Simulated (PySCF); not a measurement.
# Two runs on C5H7NS2

System: C5H7NS2, SMILES CSc1sncc1C.
Method of the first run: GIAO PW91/6-31G* NMR shielding, non-relativistic, gas phase (PySCF 2.14.0).

The geometry comes from this level: GFN2-xTB. Text and figures count atoms from 1; the logs count them from 0 in places.

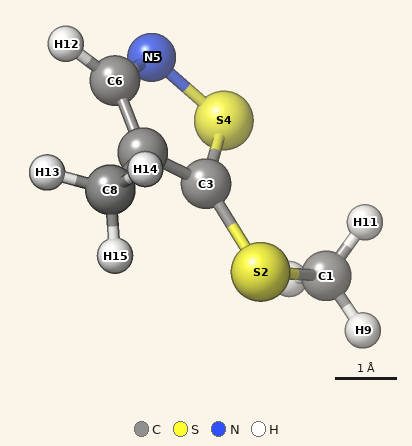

**Figure 1.** The structure as given in the input (ball-and-stick view, seen at a tilt; atoms are numbered from 1 in the order of the input).

**Input file, the first run**
```
{"job": {"xc": "PW91", "basis": "6-31G*", "kind": "nmr", "pop": false}, "charge": 0, "multiplicity": 1}
C      2.914680     0.175547     0.230462
S      1.467646    -0.833247     0.651680
C      0.188367     0.204804     0.092779
S      0.428369     1.797005    -0.550541
N     -1.160637     2.044920    -0.809509
C     -1.864623     1.007265    -0.439604
C     -1.158690    -0.090232     0.088266
C     -1.757441    -1.364086     0.577150
H      3.787216    -0.399057     0.524033
H      2.927383     0.362164    -0.839668
H      2.876275     1.111436     0.780891
H     -2.933603     1.047761    -0.562160
H     -2.704783    -1.552107     0.078035
H     -1.936413    -1.310414     1.651252
H     -1.078159    -2.193767     0.391160
```

The first line tells a small driver script what to run in PySCF; the rest is the geometry in Å.

Command:
```bash
OMP_NUM_THREADS=1 python <driver script> task.json out
```

Hardware: 1 CPU thread, shared host.

**Output (the first run)**
```
coarse grid: 14080 points
cycle   1  E = -1045.7309368682  dE =  1.143e+00  |g| = 5.754e-01  |ddm| = 4.270e+00
cycle   2  E = -1045.4700575636  dE =  2.609e-01  |g| = 1.118e+00  |ddm| = 2.048e+00
cycle   3  E = -1045.7912125200  dE = -3.212e-01  |g| = 3.302e-01  |ddm| = 1.682e+00
cycle   4  E = -1045.8201137704  dE = -2.890e-02  |g| = 9.517e-02  |ddm| = 4.487e-01
cycle   5  E = -1045.8217624703  dE = -1.649e-03  |g| = 5.818e-02  |ddm| = 1.853e-01
cycle   6  E = -1045.8226446687  dE = -8.822e-04  |g| = 1.642e-02  |ddm| = 7.491e-02
cycle   7  E = -1045.8227052433  dE = -6.057e-05  |g| = 5.342e-03  |ddm| = 2.036e-02
cycle   8  E = -1045.8227117771  dE = -6.534e-06  |g| = 1.393e-03  |ddm| = 5.931e-03
final grid: 128128 points
cycle   9  E = -1045.6994487400  dE = -4.668e-06  |g| = 1.432e-02  |ddm| = 3.672e-02
cycle  10  E = -1045.6992949489  dE =  1.538e-04  |g| = 2.689e-02  |ddm| = 4.586e-02
cycle  11  E = -1045.6994970732  dE = -2.021e-04  |g| = 4.874e-03  |ddm| = 3.630e-02
cycle  12  E = -1045.6995041905  dE = -7.117e-06  |g| = 6.991e-04  |ddm| = 6.290e-03
cycle  13  E = -1045.6995042861  dE = -9.556e-08  |g| = 4.181e-04  |ddm| = 1.258e-03
cycle  14  E = -1045.6995043282  dE = -4.209e-08  |g| = 1.338e-04  |ddm| = 5.313e-04
cycle  15  E = -1045.6995043325  dE = -4.292e-09  |g| = 3.627e-05  |ddm| = 1.701e-04
cycle  16  E = -1045.6995043328  dE = -3.020e-10  |g| = 1.138e-05  |ddm| = 4.860e-05
converged SCF energy = -1045.6995043328

GIAO shielding tensors (ppm)
atom      isotropic    diamagn.    paramagn.     s11        s22        s33       span
  0 C      169.982     253.678     -83.696    154.968    164.845    190.133     35.165
  1 S      493.473    1059.264    -565.791    330.629    477.589    672.201    341.572
  2 C       36.076     267.647    -231.571    -19.738     18.131    109.835    129.574
  3 S      173.872    1061.712    -887.839     22.770    196.357    302.490    279.720
  4 N      -17.697     330.569    -348.266   -227.185    -57.531    231.624    458.809
  5 C       48.534     259.132    -210.598    -13.185     46.925    111.860    125.045
  6 C       74.602     248.233    -173.631     18.086     56.603    149.118    131.033
  7 C      179.714     254.001     -74.287    168.190    179.240    191.713     23.523
  8 H       29.984      29.434       0.550     24.919     27.562     37.470     12.552
  9 H       29.871      30.946      -1.076     25.837     27.847     35.929     10.092
 10 H       29.824      30.654      -0.829     25.680     27.884     35.909     10.230
 11 H       24.508      29.624      -5.116     20.882     25.634     27.007      6.125
 12 H       30.009      29.841       0.168     24.727     29.204     36.096     11.369
 13 H       30.208      30.163       0.045     26.481     27.558     36.584     10.103
 14 H       30.155      31.661      -1.507     24.479     31.760     34.224      9.745
```

The input of the second run differs as follows (lines with − go, lines with + come):
```diff
-"xc": "PW91"
-"basis": "6-31G*"
+"xc": "PBE0"
+"basis": "pcSseg-1"
-"pop": false
+"pop": true
```

What does this change do to the results?

The total energies belong to different models, so their difference says nothing on which is more stable or more accurate. The HOMO goes from −5.10 to −6.36 eV. The LUMO goes from −1.26 to −0.73 eV. The dipole moment goes from 2.14 to 2.27 D. Of all shieldings, the largest change is that of S4, by −53.8 ppm. The functional changes from PW91 to PBE0. The SCF takes 14 iterations against 16. The basis functions go from 134 to 185.

**Output (the second run)**
```
coarse grid: 14080 points
cycle   1  E = -1045.1362759115  dE =  1.367e+00  |g| = 3.824e-01  |ddm| = 3.964e+00
cycle   2  E = -1045.0882648515  dE =  4.801e-02  |g| = 5.859e-01  |ddm| = 1.033e+00
cycle   3  E = -1045.1695181222  dE = -8.125e-02  |g| = 1.349e-01  |ddm| = 7.086e-01
cycle   4  E = -1045.1735156650  dE = -3.998e-03  |g| = 5.027e-02  |ddm| = 1.724e-01
cycle   5  E = -1045.1741000472  dE = -5.844e-04  |g| = 1.885e-02  |ddm| = 7.544e-02
cycle   6  E = -1045.1741878293  dE = -8.778e-05  |g| = 5.511e-03  |ddm| = 2.488e-02
cycle   7  E = -1045.1741946143  dE = -6.785e-06  |g| = 1.368e-03  |ddm| = 5.666e-03
final grid: 128128 points
cycle   8  E = -1045.2244434533  dE = -2.472e-05  |g| = 1.099e-02  |ddm| = 3.706e-02
cycle   9  E = -1045.2244138307  dE =  2.962e-05  |g| = 1.536e-02  |ddm| = 2.600e-02
cycle  10  E = -1045.2244719441  dE = -5.811e-05  |g| = 1.541e-03  |ddm| = 1.709e-02
cycle  11  E = -1045.2244725694  dE = -6.253e-07  |g| = 2.903e-04  |ddm| = 1.979e-03
cycle  12  E = -1045.2244725856  dE = -1.624e-08  |g| = 1.457e-04  |ddm| = 4.367e-04
cycle  13  E = -1045.2244725905  dE = -4.886e-09  |g| = 4.985e-05  |ddm| = 1.842e-04
cycle  14  E = -1045.2244725911  dE = -5.207e-10  |g| = 2.108e-05  |ddm| = 6.176e-05
converged SCF energy = -1045.2244725911

GIAO shielding tensors (ppm)
atom      isotropic    diamagn.    paramagn.     s11        s22        s33       span
  0 C      164.882     253.079     -88.197    149.390    159.879    185.377     35.987
  1 S      481.753    1057.945    -576.192    286.500    475.797    682.963    396.463
  2 C       14.272     267.425    -253.153    -56.450     -5.460    104.726    161.176
  3 S      120.062    1059.462    -939.400    -69.994    189.773    240.407    310.401
  4 N      -63.266     332.709    -395.975   -307.156   -110.053    227.411    534.567
  5 C       24.379     250.519    -226.140    -52.654     24.057    101.735    154.389
  6 C       56.805     260.954    -204.149    -14.130     40.909    143.636    157.766
  7 C      174.559     244.649     -70.090    160.989    174.632    188.055     27.067
  8 H       29.183      28.533       0.650     23.760     26.321     37.469     13.709
  9 H       29.178      30.911      -1.732     24.752     27.081     35.702     10.950
 10 H       29.111      30.650      -1.539     24.535     27.099     35.698     11.162
 11 H       23.529      30.359      -6.829     19.817     24.982     25.789      5.972
 12 H       29.199      28.086       1.113     23.681     27.756     36.159     12.478
 13 H       29.475      27.956       1.520     25.256     26.519     36.650     11.394
 14 H       29.392      29.647      -0.254     23.458     30.624     34.094     10.635
```

**The two runs side by side**

```csv
quantity,the first run,the second run
outcome,converged,converged
total energy (hartree),−1045.699504,−1045.224473
HOMO (eV),−5.10,−6.36
LUMO (eV),−1.26,−0.73
dipole moment (D),2.14,2.27
shielding of S2 (ppm),493.5,481.8
shielding of C3 (ppm),36.1,14.3
shielding of S4 (ppm),173.9,120.1
shielding of N5 (ppm),−17.7,−63.3
shielding of C6 (ppm),48.5,24.4
shielding of C7 (ppm),74.6,56.8
shielding of C8 (ppm),179.7,174.6
SCF iterations,16,14
basis functions,134,185
wall time (shared host),28 s,25 s
```

Hardware used for the timed runs behind this: one thread of Arm Neoverse V1. The machines were shared with other jobs.
